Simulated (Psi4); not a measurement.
## Stability calculation of CH3Cu

- system: CH3Cu
- method: HF/def2-TZVP, RHF (Psi4 1.11)

The geometry comes from this level: PBE0-D4/def2-TZVP.

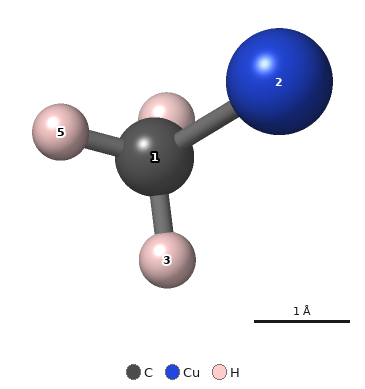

Fig. 1: The input geometry (ball-and-stick view, seen at a tilt; atoms are numbered from 1 in the order of the input). Sticks mark near contacts. Bond lengths as drawn: C–Cu 1.90 Å and C–H 1.09 Å.

**Results in brief**

| quantity | value |
| --- | --- |
| outcome | converged |
| total energy | −1678.520021 hartree |
| basis functions | 94 |
| HOMO | −8.34 eV |
| LUMO | 0.65 eV |
| dipole moment | 3.62 D |
| hardware | 1 thread of Intel Xeon @ 2.50GHz (Skylake/Cascade Lake), 12 GiB of memory available, shared host |
| wall time | 11 s |
| peak memory | 0.72 GiB |

**Input (input.inp)**
```
memory 1.6 GB

molecule system {
  C
  Cu 1 R2
  H 1 R3 2 A3
  H 1 R4 3 A4 2 D4
  H 1 R5 4 A5 3 D5

  R2 = 1.900716
  R3 = 1.091442
  A3 = 108.73049
  R4 = 1.091379
  A4 = 110.20585
  D4 = 119.08742
  R5 = 1.091396
  A5 = 110.20071
  D5 = -121.83126
  units angstrom
  symmetry c1
}

set globals {
  scf_type pk
  stability_analysis check
}

energy_value, wavefunction = energy('scf/def2-TZVP', return_wfn=True)
```

Run as:
```bash
psi4 -n 1 input.inp input.out
```

**The program's output**
```
Psi4 1.11 release

   => Loading Basis Set <=

    Name: DEF2-TZVP
    Role: ORBITAL
    Keyword: BASIS

         ---------------------------------------------------------
                                   SCF
                              RHF Reference
                        1 Threads,   1525 MiB Core
         ---------------------------------------------------------

  ==> Geometry <==

    Molecular point group: c1
    Full point group: C1

    Geometry (in Angstrom), charge = 0, multiplicity = 1:

       Center              X                  Y                   Z               Mass
    ------------   -----------------  -----------------  -----------------  -----------------
         C           -0.000001786029    -0.000000690941    -1.520807645749    12.000000000000
         CU          -0.000001786029    -0.000000690941     0.379908354251    62.929597720000
         H           -0.000001786029     1.033638026831    -1.871288230782     1.007825032230
         H           -0.895040083088    -0.516881546183    -1.871305505833     1.007825032230
         H            0.895174656500    -0.516705110661    -1.871265786186     1.007825032230

  Running in c1 symmetry.

  Rotational constants: A =      5.21896  B =      0.34376  C =      0.34376 [cm^-1]
  Rotational constants: A = 156460.60851  B =  10305.61422  C =  10305.56914 [MHz]
  Nuclear repulsion =   76.642784700113026

  Charge       = 0
  Multiplicity = 1
  Electrons    = 38
  Nalpha       = 19
  Nbeta        = 19

  ==> Algorithm <==

  SCF Algorithm Type is PK.
  DIIS enabled.
  MOM disabled.
  Fractional occupation disabled.
  Guess Type is SAD.
  Energy threshold   = 1.00e-06
  Density threshold  = 1.00e-06
  Integral threshold = 1.00e-12

  ==> Primary Basis <==

  Basis Set: DEF2-TZVP
    Blend: DEF2-TZVP
    Number of shells: 38
    Number of basis functions: 94
    Number of Cartesian functions: 106
    Spherical Harmonics?: true
    Max angular momentum: 3

  ==> Integral Setup <==

  Using in-core PK algorithm.
   Calculation information:
      Number of atoms:                   5
      Number of AO shells:              38
      Number of primitives:             74
      Number of atomic orbitals:       106
      Number of basis functions:        94

      Integral cutoff                 1.00e-12
      Number of threads:                 1

  Performing in-core PK
  Using 19940690 doubles for integral storage.
  We computed 265001 shell quartets total.
  Whereas there are 274911 unique shell quartets.

  ==> DiskJK: Disk-Based J/K Matrices <==

    J tasked:                  Yes
    K tasked:                  Yes
    wK tasked:                  No
    Memory [MiB]:             1144
    Schwarz Cutoff:          1E-12

  Minimum eigenvalue in the overlap matrix is 1.4534912547E-03.
  Reciprocal condition number of the overlap matrix is 2.1489780928E-04.
    Using symmetric orthogonalization.

  ==> Pre-Iterations <==

  SCF Guess: Superposition of Atomic Densities via on-the-fly atomic UHF (no occupation information).

   -------------------------
    Irrep   Nso     Nmo
   -------------------------
     A         94      94
   -------------------------
    Total      94      94
   -------------------------

  ==> Iterations <==

                        Total Energy        Delta E     RMS |[F,P]|

   @RHF iter SAD: -1674.86614489053909   -1.67487e+03   0.00000e+00
   @RHF iter   1: -1676.17295822478104   -1.30681e+00   3.97749e-02 DIIS/ADIIS
   @RHF iter   2: -1640.76566558959712    3.54073e+01   8.20003e-02 DIIS/ADIIS
   @RHF iter   3: -1678.23985335178281   -3.74742e+01   1.56818e-02 DIIS/ADIIS
   @RHF iter   4: -1678.51440515006470   -2.74552e-01   1.65378e-03 DIIS/ADIIS
   @RHF iter   5: -1678.51961257760900   -5.20743e-03   1.98225e-04 DIIS/ADIIS
   @RHF iter   6: -1678.51993171314871   -3.19136e-04   1.24634e-04 DIIS/ADIIS
   @RHF iter   7: -1678.52001028068253   -7.85675e-05   2.52896e-05 DIIS
   @RHF iter   8: -1678.52001915109122   -8.87041e-06   1.63471e-05 DIIS
   @RHF iter   9: -1678.52002084104970   -1.68996e-06   8.58565e-06 DIIS
   @RHF iter  10: -1678.52002124337673   -4.02327e-07   1.43248e-06 DIIS
   @RHF iter  11: -1678.52002128957315   -4.61964e-08   7.04269e-07 DIIS
  Energy and wave function converged.

    SO Integrals not on disk. Computing...done.
	Presorting SO-basis two-electron integrals.
	Sorting File: SO Ints (nn|nn) nbuckets = 1
	Constructing frozen core operators
	Starting first half-transformation.
	Sorting half-transformed integrals.
	First half integral transformation complete.
	Starting second half-transformation.
	Two-electron integral transformation complete.
	Starting first half-transformation.
	Sorting half-transformed integrals.
	First half integral transformation complete.
	Starting second half-transformation.
	Two-electron integral transformation complete.
    Lowest singlet (RHF->RHF) stability eigenvalues:
       A 0.132476         A 0.196005         A 0.196006         A 0.199916
       A 0.199916

    Lowest triplet (RHF->UHF) stability eigenvalues:
       A 0.035641         A 0.134574         A 0.152029         A 0.152030
       A 0.166225

  ==> Post-Iterations <==

    Orbital Energies [Eh]
    ---------------------

    Doubly Occupied:

       1A   -328.798401     2A    -40.831500     3A    -35.629977
       4A    -35.629977     5A    -35.628347     6A    -11.162254
       7A     -5.020843     8A     -3.334339     9A     -3.329823
      10A     -3.329823    11A     -0.867775    12A     -0.529687
      13A     -0.529674    14A     -0.494065    15A     -0.494065
      16A     -0.489477    17A     -0.470080    18A     -0.470068
      19A     -0.306610

    Virtual:

      20A      0.023993    21A      0.176373    22A      0.193299
      23A      0.193302    24A      0.235983    25A      0.251441
      26A      0.251444    27A      0.263523    28A      0.285950
      29A      0.285957    30A      0.322440    31A      0.322441
      32A      0.380890    33A      0.444148    34A      0.444167
      35A      0.545284    36A      0.685961    37A      0.702668
      38A      0.702693    39A      0.785865    40A      0.946898
      41A      0.946910    42A      1.080878    43A      1.080879
      44A      1.170491    45A      1.204887    46A      1.204897
      47A      1.246084    48A      1.246088    49A      1.358487
      50A      1.770887    51A      1.840752    52A      1.863457
      53A      1.863484    54A      2.047190    55A      2.163966
      56A      2.163993    57A      2.306331    58A      2.390977
      59A      2.487230    60A      2.487247    61A      2.615880
      62A      2.615903    63A      2.682568    64A      2.682639
      65A      2.879236    66A      2.917170    67A      2.917227
      68A      3.159491    69A      3.213675    70A      3.459807
      71A      3.459825    72A      3.564333    73A      3.564378
      74A      3.662537    75A      3.752855    76A      3.875179
      77A      3.875216    78A      4.000361    79A      4.235242
      80A      4.235242    81A      4.283151    82A      4.283158
      83A      4.622544    84A      4.622656    85A      4.642637
      86A      4.893614    87A      6.343265    88A      6.343302
      89A      6.348486    90A      6.348487    91A      6.389575
      92A      6.389575    93A      6.520944    94A     23.241309

    Final Occupation by Irrep:
              A
    DOCC [    19 ]
    NA   [    19 ]
    NB   [    19 ]

  @RHF Final Energy: -1678.52002128957315

   => Energetics <=

    Nuclear Repulsion Energy =             76.6427847001130260
    One-Electron Energy =               -2495.6321657323023828
    Two-Electron Energy =                 740.4693597426161205
    Total Energy =                      -1678.5200212895729237

Computation Completed

Properties will be evaluated at   0.000000,   0.000000,   0.000000 [a0]

Properties computed using the SCF density matrix

 Multipole Moments:

 ------------------------------------------------------------------------------------
     Multipole            Electronic (a.u.)      Nuclear  (a.u.)        Total (a.u.)
 ------------------------------------------------------------------------------------

 L = 1.  Multiply by 2.5417464519 to convert [e a0] to [Debye]
 Dipole X            :         -0.0001166            0.0001328            0.0000162
 Dipole Y            :         -0.0000639            0.0000514           -0.0000125
 Dipole Z            :          8.4575862           -7.0323571            1.4252291
 Magnitude           :                                                    1.4252291

 ------------------------------------------------------------------------------------

	total time  =         10 seconds =       0.17 minutes

    Psi4 run time: 0:00:09.54
```

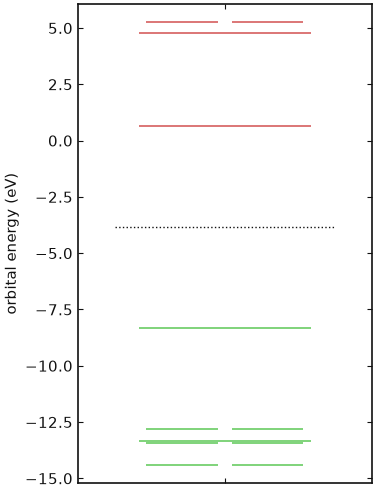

Fig. 2: Orbital energies near the frontier; the dotted line parts filled from empty levels, and levels within 0.02 eV of each other stand side by side. Highest filled −8.34 eV, lowest empty 0.65 eV, 8.99 eV apart.
